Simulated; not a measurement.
# Atoms in BiCl₃

BiCl₃ in the cubic space group Pm3̄m; a = 5.445 Å. The picture shows the structure after relaxing cell and atoms with PBE.

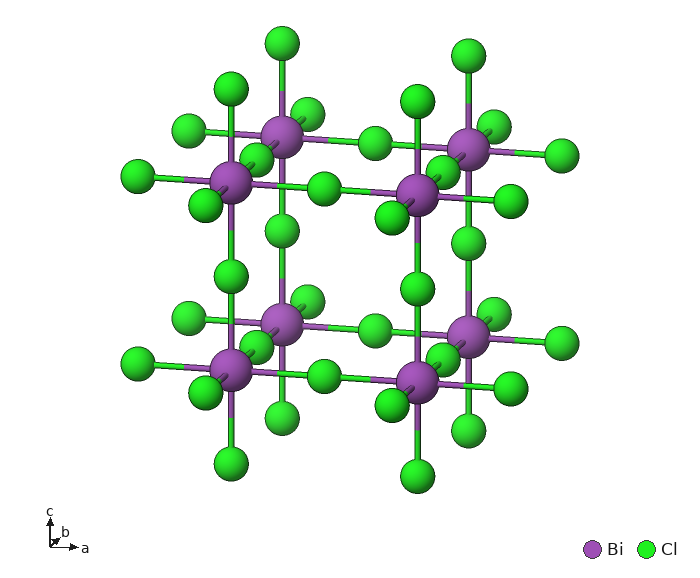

Atoms beyond the cell are drawn where they complete the neighbours of those inside.

Each Bi has six Cl neighbours, 2.72 Å away, at the corners of a regular octahedron. The BiCl₆ octahedra share corners with one another. Each Cl is bound to two Bi. Taken together, the bonds run through the whole crystal in three dimensions.

With 1 formula unit in a cell of 161.5 Å³ the density is 3.24 g/cm³. The structure was constructed for the calculation and doesn't come from an experiment.

Measured cost: 1.4 s on 4 threads of Arm Neoverse V2, shared host (cell relaxation, PBE, BiCl3, 4 atoms, k-mesh 4×4×4, cutoff 420 eV).
